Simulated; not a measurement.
# Manganese, diamond under LDA: from relaxation to bulk modulus

The plan for manganese in the diamond structure: relax it, solve it on a dense k-mesh, switch on spin-orbit coupling, then scale the cell to 7 volumes from 88 to 112 % of the relaxed one and try a fit of the equation of state. The start is ferromagnetic. The k-meshes are 11×11×11 for the relaxation; 18×18×18 for the dense run; 11×11×11 for spin-orbit coupling; 13×13×13 for the volumes.

Computed with an electronic-structure code (DFT LDA (PW92), plane waves (420 eV) with PAW, scalar-relativistic; the PAW data stem from PBE, with regenerated cores, unless a step says otherwise).

### Step 1. Starting point

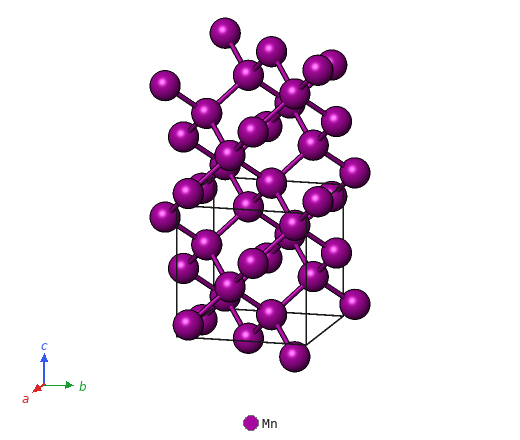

The structure, seen slightly off an axis (manganese purple). 1×1×2 conventional cells are drawn; the run uses a primitive one. Any atoms on the faces are drawn again on the opposite ones, and bonded neighbours outside are added.

Coordinates:

```xyz
2
Lattice="0.0000 2.5126 2.5126 2.5126 0.0000 2.5126 2.5126 2.5126 0.0000" Properties=species:S:1:pos:R:3 pbc="T T T"
Mn    0.6281    0.6281    0.6281
Mn    4.3970    4.3970    4.3970
```

Starting moments (μB): +3 ×2.

### Step 2. Relaxing cell and atoms

Input file input.yaml:

```yaml
crystal:
  lattice:
    - [0.0, 2.5125686141, 2.5125686141]
    - [2.5125686141, 0.0, 2.5125686141]
    - [2.5125686141, 2.5125686141, 0.0]
  atoms:
    - { symbol: Mn, position: [0.125, 0.125, 0.125], spin: 3.0 }
    - { symbol: Mn, position: [0.875, 0.875, 0.875], spin: 3.0 }
hamiltonian:
  xc: lda
  pseudopotentials:
    kind: paw
    paw:
      Mn: "pseudopotentials/Mn.paw"
basis:
  ecutwfc: 420
  fft_grid_basis: typed
kpoints:
  mp_grid: { grid: [11, 11, 11], shift: [0, 0, 0] }
magnetization:
  spin_polarized: true
scf:
  occupations: { method: fermi_dirac, width: 0.05 }
relax:
  max_steps: 60
  f_tol: 0.01
  cell: {}
```

Log:

```text
Warning: <dir> the record states the generating functional pbe (its physics header spells it `PBE`), which answers neither for hamiltonian.xc's functional nor for the lda family's — results may be inconsistent (PPs are generated against a specific XC)
Warning: RAYON_NUM_THREADS=2 ignored (pool sized by the plan → 2); use --threads N
Engine: dft, aarch64-unknown-linux-gnu
Pseudopotentials: kind: paw
Pseudopotential: Mn, paw, valence charge 15, recommended cutoff 420 eV (normal), <dir>
Functional definition: SPW92
  exchange = slater_x
  correlation = pw_c
Crystal: 2 atoms, lattice volume = 31.724 Å³
Basis set: ecut = 420 eV, 609 PW (Γ)
Bands: 22, of which v1, the nominal top of the filled ones, is band 15 counted from 1 (14 counted from 0)
Symmetry: 48 space group operations
Space group: Fd-3m (ITA 227), of the structure as read, at distance tolerance 3.2e-5 Å
Magnetic group: BNS 227.128 (UNI 1630), of the structure as read, at distance tolerance 3.2e-5 Å
k-points: 56 of 1331
Non-local potential: Mn, projectors of the file, l = 0: 3, l = 1: 2, l = 2: 3, l = 3: 1
PAW form: soft (Blöchl's): semilocal exchange-correlation on the pseudo side does not see the compensation charge
PAW frozen core: Mn, regenerated for the run's functional, and the local potential with it (the file was generated under x = pbe(κ = 0.804, μ = 0.2195149727645171), c = pbe(β = 0.06672455060314922))
PAW one-centre angular grid: Mn, 590 points (default); XC on 64 Gauss nodes
Initial density: superposition of atomic densities (chi_scale 0.1, normalization cell)
Starting moments: Σ|m| = 6 μB on 2 of 2 sites
Initial wavefunctions: pseudopotential atomic-orbital guess
Functional: x = slater, c = lda
iter 1 solved again at ethr=2.20e-3 eV; its pass at ethr=3.10e-3 eV (dr2=6.61e-1 eV) is discarded
SCF iter   1: F=—  HF=-7674.720572 eV  |F-HF|=—  |Δ(HF+E_count)|=         —  Δρ=9.21e-2 (↑9.21e-2 ↓4.65e-2)  dr2=6.66e-1  dr2_m=1.27e0  M=4.371 μB ∫|m|=4.397 μB  β_m=0.30  ethr=2.20e-3  ⟨swp⟩=1.0  Hψ=12479  notcnv=0
Mixer restart at iter 1: flushing history
preconditioner: auto → Kerker (q_TF=auto, 2.703 Å⁻¹)  [metal: Δε(μ)=0.006 eV  Ē_g=5.895 eV  σ=0.050 eV  W_gap=0.03  n_scr=14 (ndim 8)  ℏωp=24.7 eV  f_vac=0.000  D(μ)=6.90/eV (n_scr^D=136)]
spin=Collinear: Kerker preconditioning applied to the charge; magnetization (m = ρ↑ − ρ↓) channel mixes plain (no charge-response kernel on spin).
SCF iter   2: F=—  HF=-7675.257137 eV  |F-HF|=—  |Δ(HF+E_count)|=   5.37e-1  Δρ=6.15e-2 (↑6.15e-2 ↓5.53e-2)  dr2=1.83e-1  dr2_m=9.34e-1  M=4.105 μB ∫|m|=4.125 μB  β_m=0.65  ethr=2.20e-3  ⟨swp⟩=2.6  Hψ=3966  notcnv=0  defer=1
SCF iter   3: F=—  HF=-7680.773463 eV  |F-HF|=—  |Δ(HF+E_count)|=         —  Δρ=2.10e-1 (↑2.10e-1 ↓1.76e-1)  dr2=4.08e-1  dr2_m=1.07e1  M=0.083 μB ∫|m|=0.146 μB  β_m=1.00  ethr=6.09e-4  ⟨swp⟩=3.0  Hψ=4468  notcnv=0  defer=86
Mixer restart at iter 3: flushing history
SCF iter   4: F=—  HF=-7679.882267 eV  |F-HF|=—  |Δ(HF+E_count)|=   8.91e-1  Δρ=4.74e-2 (↑3.82e-2 ↓4.74e-2)  dr2=1.80e0  dr2_m=6.54e-3  M=0.054 μB ∫|m|=0.063 μB  β_m=0.65  ethr=1.67e-4  ⟨swp⟩=3.5  Hψ=6239  notcnv=0  defer=104
SCF iter   5: F=—  HF=-7679.692549 eV  |F-HF|=—  |Δ(HF+E_count)|=   1.90e-1  Δρ=2.18e-2 (↑2.18e-2 ↓1.50e-2)  dr2=1.86e-1  dr2_m=4.36e-3  M=0.015 μB ∫|m|=0.023 μB  β_m=0.56  ethr=1.67e-4  ⟨swp⟩=3.9  Hψ=7289  notcnv=0  defer=92
SCF iter   6: F=—  HF=-7679.534641 eV  |F-HF|=—  |Δ(HF+E_count)|=   1.58e-1  Δρ=6.86e-3 (↑3.86e-3 ↓6.86e-3)  dr2=5.43e-2  dr2_m=2.05e-3  M=0.012 μB ∫|m|=0.017 μB  β_m=0.78  ethr=1.67e-4  ⟨swp⟩=3.0  Hψ=5850  notcnv=0  defer=132
SCF iter   7: F=—  HF=-7679.522006 eV  |F-HF|=—  |Δ(HF+E_count)|=   1.26e-2  Δρ=2.74e-3 (↑2.48e-3 ↓2.74e-3)  dr2=4.60e-3  dr2_m=8.65e-6  M=-0.001 μB ∫|m|=0.001 μB  β_m=0.89  ethr=1.67e-4  ⟨swp⟩=2.0  Hψ=3911  notcnv=0  defer=132
SCF iter   8: F=—  HF=-7679.521944 eV  |F-HF|=—  |Δ(HF+E_count)|=   6.19e-5  Δρ=8.50e-4 (↑3.98e-4 ↓8.50e-4)  dr2=6.39e-4  dr2_m=4.66e-5  M=0.000 μB ∫|m|=0.001 μB  β_m=0.87  ethr=1.53e-5  ⟨swp⟩=2.0  Hψ=4361  notcnv=0  defer=133
SCF iter   9: F=—  HF=-7679.521751 eV  |F-HF|=—  |Δ(HF+E_count)|=   1.93e-4  Δρ=1.41e-4 (↑1.09e-4 ↓1.41e-4)  dr2=3.01e-5  dr2_m=3.47e-7  M=0.000 μB ∫|m|=0.000 μB  β_m=0.94  ethr=2.13e-6  ⟨swp⟩=1.8  Hψ=2671  notcnv=0  defer=133
SCF iter  10: F=—  HF=-7679.521747 eV  |F-HF|=—  |Δ(HF+E_count)|=   4.04e-6  Δρ=3.49e-5 (↑3.31e-5 ↓3.49e-5)  dr2=9.97e-7  dr2_m=3.76e-10  M=-0.000 μB ∫|m|=0.000 μB  β_m=0.97  ethr=1.00e-7  ⟨swp⟩=2.0  Hψ=2980  notcnv=0  defer=133
SCF iter  11: F=—  HF=-7679.521748 eV  |F-HF|=—  |Δ(HF+E_count)|=   3.68e-7  Δρ=5.41e-6 (↑4.87e-6 ↓5.41e-6)  dr2=2.75e-8  dr2_m=2.07e-9  M=0.000 μB ∫|m|=0.000 μB  β_m=0.98  ethr=3.32e-9  ⟨swp⟩=2.0  Hψ=3230  notcnv=0  defer=133
SCF iter  12: F=—  HF=-7679.521748 eV  |F-HF|=—  |Δ(HF+E_count)|=   6.54e-9  Δρ=1.17e-6 (↑9.31e-7 ↓1.17e-6)  dr2=1.47e-9  dr2_m=5.67e-12  M=-0.000 μB ∫|m|=0.000 μB  β_m=0.99  ethr=9.17e-11  ⟨swp⟩=1.9  Hψ=2942  notcnv=0  defer=133
SCF iter  13: F=-7679.521748 eV  HF=-7679.521748 eV  |F-HF|=4.55e-12  |Δ(HF+E_count)|=  4.64e-11  Δρ=1.03e-7 (↑1.03e-7 ↓5.66e-8)  dr2=6.04e-12  dr2_m=3.56e-13  M=-0.000 μB ∫|m|=0.000 μB  ethr=4.89e-12  ⟨swp⟩=1.6  Hψ=6424  notcnv=0
WARN: the starting moments were not kept: the SCF closed with an absolute magnetisation of 4.7e-7 μB, where they sum to 6 μB in size (2 sites). That is at most 0.1 of that sum. Measured as dr2_m measures the in/out step, that magnetisation stands 1.5e-13 eV from none, at or under the dr2_threshold of 1.0e-7 eV: it is no larger than a step whose dr2_m would equal this threshold. The system may hold no moment; this SCF shows only that its start led to no more than that. To try another start: raise the starting moments (crystal.atoms[].spin, magnetization.per_species, magnetization.initial_magnetization, or on a non-collinear deck that types none of these the spinor_matrix: blocks that start its atoms; where the total moment is fixed, keep their sum and leave initial_magnetization as it is; typed ones take the place of any that the run laid by itself, positive ones on a crystal's lanthanoids without a Hubbard term where scf.initial_density.shell_occupations: [] is typed) or, if the notice of its spin-set hold's release reads "site moments contracting" or "site moments show no strong build", lengthen the hold (scf.mixing.spin_hold: { on: { confirm: 4 } }). Each may lead to a state that holds a moment. A second SCF, from the converged charge density, with the starting moments and any scf.initial_density.shell_occupations laid on it anew, would have followed, and was not run: the deck does not ask for one (magnetization.retry_lost_moments is false, the default). To let it run, set magnetization.retry_lost_moments: true and run the deck again, where that key's refused combinations let it; where memory then withholds it, that run's warning says so.
SCF 1 converged in 13 iterations: F = -7679.521748 eV  dr2 = 6.04e-12
relax step   1: F+E_penalty+E_count = -7679.52174782 eV  Δ(F+E_penalty+E_count) = +0.000e0 eV  max|allowed force component| = 1.850e-17 eV/Å  Δτ_max = 0.0000 Å  P = -16.190 GPa  Ω = 31.724 Å³  (13 SCF iters, dr2 threshold 1.00e-7 eV, accepted)
[... 20 lines left out ...]
relax step   2: F+E_penalty+E_count = -7679.69577897 eV  Δ(F+E_penalty+E_count) = -1.740e-1 eV  max|allowed force component| = 3.238e-16 eV/Å  Δτ_max = 0.0000 Å  P = -6.692 GPa  Ω = 29.367 Å³  energy of the carried Pulay correction = +7.128e-4 eV  (9 SCF iters, dr2 threshold 2.00e-7 eV, accepted)
[... 16 lines left out ...]
relax step   3: F+E_penalty+E_count = -7679.72111106 eV  Δ(F+E_penalty+E_count) = -2.533e-2 eV  max|allowed force component| = 5.181e-16 eV/Å  Δτ_max = 0.0000 Å  P = +1.602 GPa  Ω = 27.907 Å³  energy of the carried Pulay correction = +1.183e-3 eV  (9 SCF iters, dr2 threshold 2.00e-7 eV, accepted)
[... 13 lines left out ...]
relax step   4: F+E_penalty+E_count = -7679.72227337 eV  Δ(F+E_penalty+E_count) = -1.162e-3 eV  max|allowed force component| = 9.159e-16 eV/Å  Δτ_max = 0.0000 Å  P = -0.106 GPa  Ω = 28.177 Å³  energy of the carried Pulay correction = +1.094e-3 eV  (8 SCF iters, dr2 threshold 2.00e-7 eV, accepted)
[... 12 lines left out ...]
relax step   5: F+E_penalty+E_count = -7679.72228466 eV  Δ(F+E_penalty+E_count) = -1.129e-5 eV  max|allowed force component| = 8.604e-16 eV/Å  Δτ_max = 0.0000 Å  P = -0.001 GPa  Ω = 28.160 Å³  energy of the carried Pulay correction = +1.099e-3 eV  (7 SCF iters, dr2 threshold 2.83e-8 eV, accepted)
[... 14 lines left out ...]
relax step   6: F+E_penalty+E_count = -7679.72152018 eV  Δ(F+E_penalty+E_count) = +7.645e-4 eV  max|allowed force component| = 8.789e-16 eV/Å  Δτ_max = 0.0000 Å  P = -0.020 GPa  Ω = 28.160 Å³  stress off target by 2.04e-2 GPa  SCF on the basis re-selected at this cell (its energy is not comparable with the rows above)  (9 SCF iters)
basis re-selected at this cell: Δ(F+E_penalty+E_count) = +7.645e-4 eV, ΔP = -0.019 GPa vs the last step (what re-selecting the basis moved, of the pressure what is left beyond the Pulay correction that the steps carried, after the strain that the cell walked since its last selection, with what the two solves' SCF thresholds leave and, on support functions, any second-order correction that the steps lacked; it is no measure of the basis error at this ecutwfc). This SCF's stress stands 2.04e-2 GPa from its target on what of the cell is left free (relax.cell.stress_tol is 5.00e-2 GPa) and its largest allowed force component is 8.79e-16 eV/Å (relax.f_tol is 1.00e-2 eV/Å): within both
SCF converged after 9 iterations
Magnetization: 0.0000 μB (15.0000 up, 15.0000 down)
Absolute magnetization: 0.0000 μB (∫|ρ↑−ρ↓|, with the PAW one-centre terms)
Spin contamination: 0.0000 ħ² per cell (⟨S²⟩ above its minimum at these occupations)
Per-site moments (μB) at R_I (Å): [(-6.817172257416241e-12, 0.862629029267645), (-6.816936939118798e-12, 0.862629029267645)]
Free energy (F): -7679.721520 eV
Harris-Foulkes:  -7679.721520 eV  (|F-HF|=1.82e-12)
Internal energy: -7679.708123 eV  (E = F + TS)
E sigma→0 (E₀):  -7679.714821 eV
Entropy (-TS):   -0.013398 eV (-6.699 meV/atom)
Fermi energy:    13.962854 eV
--- Per-component energies (eV) ---
  E_band       = -485.632810
  E_kinetic    = 622.936446
  E_local      = -4228.245725  (includes V_loc(G=0)·N_el)
  E_nonlocal   = 491.312675
  E_hartree    = 1760.483096
  E_xc         = -228.394477
  E_vxc        = -293.965470  (∫ρ·V_xc dr)
  E_paw        = -2484.756223  (= ΣΔE_a)
  E_vpaw       = -598.636928  (= ΣTr[D̂ρ^β])
  E_aug_tail   = -0.000021  (compensation charges beyond the density's cutoff)
  E_ewald      = -3613.811800
  E_core_change = 0.767906  (= ΣΔE_core)
  E_smearing   = -0.013398  (= −TS)
  E_closure    = 0.000000  (closes the sum)
  Σ components = -7679.721520   (vs F -7679.721520, Δ=0.00e0)
--- Forces (eV/Å), atoms counted from 1 ---
  atom   1  Mn     0.00000000    -0.00000000    -0.00000000
  atom   2  Mn     0.00000000     0.00000000     0.00000000
  max |Σ_I F_I| component: 1.11e-16 eV/Å
--- Stress (GPa, compression-positive) ---
       -0.020352       0.000000       0.000000
       -0.000000      -0.020352       0.000000
        0.000000      -0.000000      -0.020352
  P = ⅓ Tr σ = -0.0204 GPa (-0.204 kbar)
--- Relaxed structure (5 steps of the walk, 5 accepted, 1 SCFs on fresh bases) ---
  F+E_penalty+E_count = -7679.72152018 eV   max|allowed force component| = 8.789e-16 eV/Å   (the final SCF, on the basis selected at the relaxed cell)
  cell:  # Å, volume = 28.1604 Å³
    - [1.7911788889201005e-34, 2.414735041253141, 2.414735041253141]
    - [2.414735041253141, 2.7389253090761354e-34, 2.414735041253141]
    - [2.414735041253141, 2.414735041253141, -1.8550338807260506e-34]
  atoms:
    - { symbol: Mn, position: [0.12499999999999999, 0.12499999999999999, 0.12499999999999999] }
    - { symbol: Mn, position: [0.8749999999999999, 0.8749999999999999, 0.8749999999999999] }
```

Run time: 14 s. Hardware: 2 threads of Arm Neoverse V1, shared host; peak memory 0.32 GiB.

The steps of the relaxation:

| step | energy change (meV/atom) | largest force (eV/Å) | pressure (GPa) | volume (Å³/atom) |
| --- | --- | --- | --- | --- |
| 1 | 0.00 | 0.0000 | -16.19 | 15.862 |
| 2 | -87.02 | 0.0000 | -6.69 | 14.683 |
| 3 | -99.68 | 0.0000 | 1.60 | 13.953 |
| 4 | -100.26 | 0.0000 | -0.11 | 14.089 |
| 5 | -100.27 | 0.0000 | 0.00 | 14.080 |
| 6 | -99.89 | 0.0000 | -0.02 | 14.080 |

Steps that repeat a cell are solved on a basis chosen anew, so their changes of energy are no gain of the relaxation.

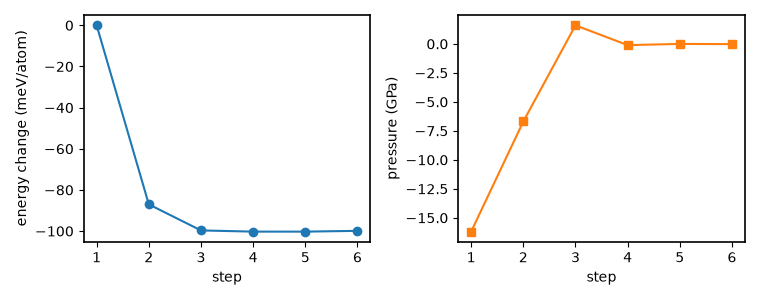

Energy and pressure over the accepted steps.

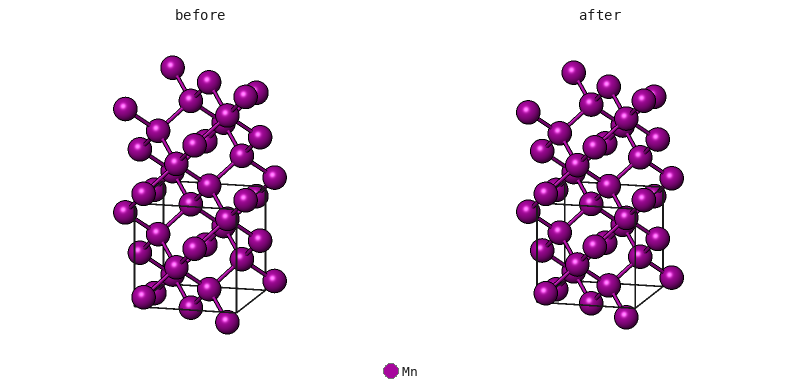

The structure before (left) and after (right), drawn at the same scale. The cells drawn are those of the first picture.

Changes in the cell that was computed:

|  | before | after | change |
| --- | --- | --- | --- |
| a (Å) | 3.553 | 3.415 | -3.9 % |
| b (Å) | 3.553 | 3.415 | -3.9 % |
| c (Å) | 3.553 | 3.415 | -3.9 % |
| volume (Å³/atom) | 15.862 | 14.080 | -11.2 % |
| shortest distance (Å) | 2.176 | 2.091 | -3.9 % |
| space group (spins left aside) | Fd-3m | Fd-3m | same |

### Step 3. Dense single point

Input file input.yaml:

```yaml
crystal:
  lattice:
    - [0.0, 2.4147350413, 2.4147350413]
    - [2.4147350413, 0.0, 2.4147350413]
    - [2.4147350413, 2.4147350413, 0.0]
  atoms:
    - { symbol: Mn, position: [0.125, 0.125, 0.125], spin: 3.0 }
    - { symbol: Mn, position: [0.875, 0.875, 0.875], spin: 3.0 }
hamiltonian:
  xc: lda
  pseudopotentials:
    kind: paw
    paw:
      Mn: "pseudopotentials/Mn.paw"
basis:
  ecutwfc: 420
  fft_grid_basis: typed
kpoints:
  mp_grid: { grid: [18, 18, 18], shift: [0, 0, 0] }
magnetization:
  spin_polarized: true
scf:
  occupations: { method: fermi_dirac, width: 0.05 }
```

Log, shortened:

```text
Warning: <dir> the record states the generating functional pbe (its physics header spells it `PBE`), which answers neither for hamiltonian.xc's functional nor for the lda family's — results may be inconsistent (PPs are generated against a specific XC)
Warning: RAYON_NUM_THREADS=2 ignored (pool sized by the plan → 2); use --threads N
[...]
Pseudopotentials: kind: paw
Pseudopotential: Mn, paw, valence charge 15, recommended cutoff 420 eV (normal), <dir>
Functional definition: SPW92
[...]
Crystal: 2 atoms, lattice volume = 28.160 Å³
Basis set: ecut = 420 eV, 537 PW (Γ)
Bands: 22, of which v1, the nominal top of the filled ones, is band 15 counted from 1 (14 counted from 0)
Symmetry: 48 space group operations
[...]
WARN: the starting moments were not kept: 1 of 2 ended reversed and 1 kept their direction, counting a site from 0.1 of the cell's largest site moment. The largest reversed, site 0 (counted from 0, in the order of the report's site_moments_mub), started with +3.0 μB and closes at -4.6e-1 [...]
SCF converged after 2 iterations
Stability not told: the lowest value that the SCF's own minimisation read on its close, 7.4e-2 (residual 2.2e-7), is positive but too near zero to vouch for directions that it does not look along: no lower mode is shown, and none is ruled out
Magnetization: -0.0000 μB (15.0000 up, 15.0000 down)
Absolute magnetization: 1.0332 μB (∫|ρ↑−ρ↓|, with the PAW one-centre terms)
Spin contamination: 0.1193 ħ² per cell (⟨S²⟩ above its minimum at these occupations)
Per-site moments (μB) at R_I (Å): [(-0.46016370534944184, 0.8626290292843843), (0.4601636883206472, 0.8626290292843843)]
Free energy (F): -7679.723382 eV
[...]
E sigma→0 (E₀):  -7679.717241 eV
Entropy (-TS):   -0.012282 eV (-6.141 meV/atom)
Fermi energy:    14.002527 eV
[...]
--- Band table (eV; the first three rows and the last of 390) ---
[... band rows left out ...]
[...]
```

It took 50 s on 2 threads of Arm Neoverse V1, shared host; peak memory 0.89 GiB.

### Step 4. A two-component run at the same geometry

Input file input.yaml:

```yaml
crystal:
  lattice:
    - [0.0, 2.4147350413, 2.4147350413]
    - [2.4147350413, 0.0, 2.4147350413]
    - [2.4147350413, 2.4147350413, 0.0]
  atoms:
    - { symbol: Mn, position: [0.125, 0.125, 0.125], spin: -0.46, spin_axis: [0, 0, 1] }
    - { symbol: Mn, position: [0.875, 0.875, 0.875], spin: 0.46, spin_axis: [0, 0, 1] }
hamiltonian:
  xc: lda
  pseudopotentials:
    kind: paw_fr
    paw:
      Mn: "pseudopotentials/Mn.paw"
basis:
  ecutwfc: 420
  fft_grid_basis: typed
kpoints:
  mp_grid: { grid: [11, 11, 11], shift: [0, 0, 0] }
magnetization:
  noncollinear: true
  spin_orbit: true
scf:
  occupations: { method: fermi_dirac, width: 0.05 }
```

Log, shortened:

```text
Warning: <dir> the record states the generating functional pbe (its physics header spells it `PBE`), which answers neither for hamiltonian.xc's functional nor for the lda family's — results may be inconsistent (PPs are generated against a specific XC)
Warning: RAYON_NUM_THREADS=2 ignored (pool sized by the plan → 2); use --threads N
[...]
Pseudopotentials: kind: paw_fr
Pseudopotential: Mn, paw_fr, valence charge 15, recommended cutoff 420 eV (normal), <dir>
Functional definition: SPW92
[...]
Crystal: 2 atoms, lattice volume = 28.160 Å³
Basis set: ecut = 420 eV, 537 PW (Γ)
[...]
SCF converged after 17 iterations
Magnetization: |M| = 0.0000 μB,  M = (-0.0000, +0.0000, -0.0000) μB
Absolute magnetization: 0.9969 μB (∫|m|, with the PAW one-centre terms)
  site 0: m = (+0.0000, +0.0000, -0.4440) μB, |m| = 0.4440 μB  (R = 0.86 Å)
  site 1: m = (-0.0000, -0.0000, +0.4440) μB, |m| = 0.4440 μB  (R = 0.86 Å)
Free energy (F): -7680.021000 eV
[...]
E sigma→0 (E₀):  -7680.014931 eV
Entropy (-TS):   -0.012139 eV (-6.069 meV/atom)
Fermi energy:    14.010292 eV
[...]
```

Run time: 48 s. Hardware: 2 threads of Arm Neoverse V1, shared host; peak memory 0.66 GiB.

Side by side:

|  | scalar-relativistic | with spin-orbit coupling |
| --- | --- | --- |
| k-mesh | 18×18×18 | 11×11×11 |
| gap on the mesh | none (levels filled in part) | none (levels filled in part) |
| magnetic state | antiferromagnetic | antiferromagnetic |

The meshes differ, so small differences between the columns need not come from spin-orbit coupling.

[end of part 1 of 3]
